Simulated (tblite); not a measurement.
# Al2H2Cl2 (SMILES [AlH2][Al]([Cl])[Cl]): GFN2-xTB

What is the energy change on altering one bond length of Al2H2Cl2 at GFN2-xTB? 

The calculation is run with tblite 0.8.0.

15 further runs of the same task are left out: 15 set aside as unsound or not needed.

### 1 The structure to begin with

The species is Al2H2Cl2 (6 atoms), meant as a singlet with charge 0. As SMILES, `[AlH2][Al]([Cl])[Cl]`. The shape was relaxed beforehand at GFN2-xTB.

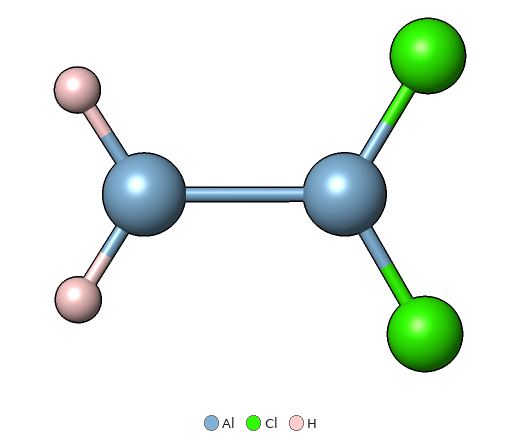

The structure, seen from a chosen angle (aluminium light blue, chlorine green, hydrogen pink).

### 2 Vibrational wavenumbers at GFN2-xTB

File input.xyz:

```xyz
6

Al    -0.760304     1.017850    -0.406992
Al     0.685217    -0.922303     0.359311
Cl     1.592889    -0.855070     2.189972
Cl     0.958217    -2.563267    -0.828353
H     -1.506016     1.022501    -1.789677
H     -0.970003     2.300289     0.475740
```

File job.py:

```python
import json
import numpy as np
from tblite.interface import Calculator
from tblite.interface import symbols_to_numbers
from ase.data import atomic_masses

symbols = list(map(str, np.loadtxt("input.xyz", skiprows=2, usecols=0, dtype=str, ndmin=1)))
numbers = np.array(symbols_to_numbers(symbols))
positions = np.loadtxt("input.xyz", skiprows=2, usecols=(1, 2, 3), ndmin=2) / 0.529177210903

xtb = Calculator("GFN2-xTB", numbers, positions, charge=0, uhf=0)
xtb.set("verbosity", 0)
xtb.set("accuracy", 0.01)
wfn = xtb.singlepoint()
h = 0.005  # bohr
n = positions.size
H, D = np.zeros((n, n)), np.zeros((n, 3))
for a in range(n):
    g, d = [], []
    for sign in (1, -1):
        x = positions.ravel().copy()
        x[a] += sign * h
        xtb.update(x.reshape(-1, 3))
        y = xtb.singlepoint()
        g.append(y.get('gradient').ravel())
        d.append(y.get('dipole'))
    H[a], D[a] = (g[0] - g[1]) / (2 * h), (d[0] - d[1]) / (2 * h)
mass = np.repeat(atomic_masses[numbers], 3)
H = (H + H.T) / 2 / np.sqrt(np.outer(mass, mass))
# project out translations and rotations
com = positions - atomic_masses[numbers] @ positions / atomic_masses[numbers].sum()
T = [np.tile(v, len(numbers)) for v in np.eye(3)] + [np.cross(com, v).ravel() for v in np.eye(3)]
U, sv, _ = np.linalg.svd((np.array(T) * np.sqrt(mass)).T)
Q = U[:, (sv > 1e-3 * sv.max()).sum():]
w, V = np.linalg.eigh(Q.T @ H @ Q)
freq = np.sign(w) * np.sqrt(np.abs(w)) * 5140.487
inten = (((Q @ V).T / np.sqrt(mass)) @ D) ** 2
inten = inten.sum(axis=1) * 974.88
print(f"E = {wfn.get('energy'):.8f} Eh, max gradient {np.abs(wfn.get('gradient')).max():.2e} Eh/bohr")
print("mode   frequency/cm^-1   IR/(km/mol)")
for i, (v, s) in enumerate(zip(freq, inten), 1):
    print(f"{i:4d} {v:14.2f} {s:14.3f}")
zpe = freq[freq > 0].sum() / 2 / 219474.63
print(f"imaginary modes: {(freq < -10).sum()}, zero-point energy {zpe:.6f} Eh = {zpe * 627.5095:.4f} kcal/mol")
out = {k: np.asarray(wfn.get(k)).tolist() for k in ("energy", "gradient", "charges", "dipole", "orbital-energies", "orbital-occupations")}
out.update(symbols=symbols, positions=(positions * 0.529177210903).tolist(), frequencies=freq.tolist(), intensities=inten.tolist(), zpe=zpe)
json.dump(out, open("results.json", "w"))
```

Command:

```console
$ python job.py
```

What it wrote:

```text
E = -12.37628408 Eh, max gradient 2.36e-05 Eh/bohr
mode   frequency/cm^-1   IR/(km/mol)
   1         -23.36          3.450
   2         108.10          8.803
   3         113.15          0.029
   4         117.09          7.508
   5         298.26          0.425
   6         316.03          9.363
   7         491.61         58.606
   8         521.27        108.617
   9         585.92        103.706
  10         691.48        442.301
  11        1657.88        378.523
  12        1683.91        375.211
imaginary modes: 1, zero-point energy 0.015001 Eh = 9.4133 kcal/mol
```

It took 0.49 s on 1 thread of Intel Xeon at 2.70GHz, shared host.

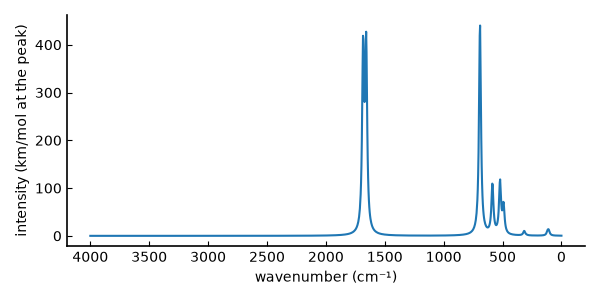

Harmonic infrared spectrum, unscaled, lines broadened by 10 cm⁻¹.

### 3 The distorted shape: energy and gradient at GFN2-xTB

File molecule.xyz:

```xyz
6
start geometry
Al    -0.391875     1.013495     0.286716
Al     1.051945    -0.927585     1.054166
Cl     1.965195    -0.857685     2.881946
Cl     1.332325    -2.563885    -0.138224
H     -1.505710     1.022090    -1.789800
H     -0.595505     2.299245     1.166026
```

File script.py:

```python
import json
import numpy as np
from tblite.interface import Calculator
from tblite.interface import symbols_to_numbers

symbols = list(map(str, np.loadtxt("molecule.xyz", skiprows=2, usecols=0, dtype=str, ndmin=1)))
numbers = np.array(symbols_to_numbers(symbols))
positions = np.loadtxt("molecule.xyz", skiprows=2, usecols=(1, 2, 3), ndmin=2) / 0.529177210903

xtb = Calculator("GFN2-xTB", numbers, positions, charge=0, uhf=0)
xtb.set("accuracy", 0.1)
xtb.add("spin-polarization", 1.0)
sp = xtb.singlepoint()

print(f"Total energy: {sp.get('energy') * 627.5095:.8f} kcal/mol")
eps = np.atleast_2d(sp.get("orbital-energies")) * 27.211386
occ = np.atleast_2d(sp.get("orbital-occupations"))
filled = occ.sum(axis=0) if eps.shape[0] == 1 else occ[0]
homo = np.nonzero(filled > 0.5)[0].max()
print(f"HOMO {eps[0, homo]:.4f} eV")
if homo + 1 < eps.shape[1]:
    print(f"LUMO {eps[0, homo + 1]:.4f} eV, gap {eps[0, homo + 1] - eps[0, homo]:.4f} eV")
mu = sp.get("dipole") * 2.541746
print(f"dipole: {np.linalg.norm(mu):.4f} D, components " + " ".join(f"{c:.4f}" for c in mu))
q = sp.get("charges")
g = sp.get("gradient")
print("atom     charge      dE/dx        dE/dy        dE/dz   (Eh/bohr)")
for i, s in enumerate(symbols):
    print(f"{s:<2}{i + 1:<3} {q[i]:9.4f} {g[i, 0]:12.7f} {g[i, 1]:12.7f} {g[i, 2]:12.7f}")
print(f"gradient norm {np.linalg.norm(g):.6f} Eh/bohr")
out = {k: np.asarray(sp.get(k)).tolist() for k in ("energy", "gradient", "charges", "dipole", "orbital-energies", "orbital-occupations")}
out.update(symbols=symbols, positions=(positions * 0.529177210903).tolist())
json.dump(out, open("results.json", "w"))
```

Command:

```console
$ python script.py
```

What it wrote:

```text
------------------------------------------------------------
  cycle        total energy    energy error   density error
------------------------------------------------------------
      1     -12.14016150872  -1.2173504E+01   5.9535587E-01
      2     -12.30788929870  -1.6772779E-01   4.8340233E-01
      3     -12.32465316502  -1.6763866E-02   3.0212814E-01
      4     -12.31134610238   1.3307063E-02   1.2077677E-01
      5     -12.32708252525  -1.5736423E-02   7.0522635E-02
      6     -12.33355106274  -6.4685375E-03   2.5976275E-02
      7     -12.33390243636  -3.5137363E-04   1.0350009E-02
      8     -12.33384779067   5.4645695E-05   7.4060088E-03
      9     -12.33390979276  -6.2002087E-05   3.2217520E-03
     10     -12.33391882034  -9.0275811E-06   1.9440147E-03
     11     -12.33392500044  -6.1801059E-06   7.1392639E-04
     12     -12.33392517594  -1.7549174E-07   3.8650161E-04
     13     -12.33392549382  -3.1788490E-07   8.6673837E-05
     14     -12.33392550198  -8.1562952E-09   7.5329441E-05
     15     -12.33392549972   2.2548381E-09   7.9231566E-05
     16     -12.33392551235  -1.2627474E-08   2.3857570E-05
     17     -12.33392551359  -1.2421602E-09   9.9610604E-06
     18     -12.33392551383  -2.3931079E-10   5.9902590E-06
     19     -12.33392551389  -6.0234484E-11   2.8214962E-06
     20     -12.33392551390  -6.2421179E-12   1.9543233E-06
------------------------------------------------------------

 total:                                   0.016 sec
Total energy: -7739.65543226 kcal/mol
HOMO -10.2372 eV
LUMO -7.7996 eV, gap 2.4376 eV
dipole: 1.6836 D, components 0.7145 0.1415 1.5178
atom     charge      dE/dx        dE/dy        dE/dz   (Eh/bohr)
Al1      0.4058    0.0195316   -0.0027156    0.0339239
Al2      0.2975   -0.0011558    0.0035014    0.0015916
Cl3     -0.1450    0.0009748   -0.0006627    0.0011451
Cl4     -0.1684    0.0003454   -0.0013710   -0.0009213
H 5     -0.2464   -0.0197142    0.0020188   -0.0348963
H 6     -0.1435    0.0000182   -0.0007708   -0.0008430
gradient norm 0.056331 Eh/bohr
```

Wall time 0.23 s (1 thread of Intel Xeon at 2.70GHz, shared host).

### 4 What came out

At GFN2-xTB:

| quantity | value |
| --- | --- |
| first shape: total energy | -12.37628 Eh |
| first shape: dipole moment | 0.75 D |
| first shape: HOMO energy | -10.34 eV |
| first shape: LUMO energy | -7.52 eV |
| first shape: HOMO–LUMO gap | 2.82 eV |
| first shape: largest force on an atom | 0.002 eV/Å |
| first shape: lowest harmonic wavenumber | 23i cm⁻¹ (imaginary) |
| first shape: highest harmonic wavenumber | 1684 cm⁻¹ |
| distorted shape: total energy | -12.33393 Eh |
| distorted shape: dipole moment | 1.68 D |
| distorted shape: HOMO energy | -10.24 eV |
| distorted shape: LUMO energy | -7.80 eV |
| distorted shape: HOMO–LUMO gap | 2.44 eV |
| distorted shape: largest force on an atom | 2.064 eV/Å |
| energy change with the Al1–H5 bond stretched from 1.571 to 2.356 Å | 1.153 eV |

What this shows: With the Al1–H5 bond stretched from 1.571 to 2.356 Å the energy rises by 1.15 eV (111 kJ/mol). 1 mode is imaginary (lowest 23i cm⁻¹); so small a value may be numerical noise or a very soft motion.
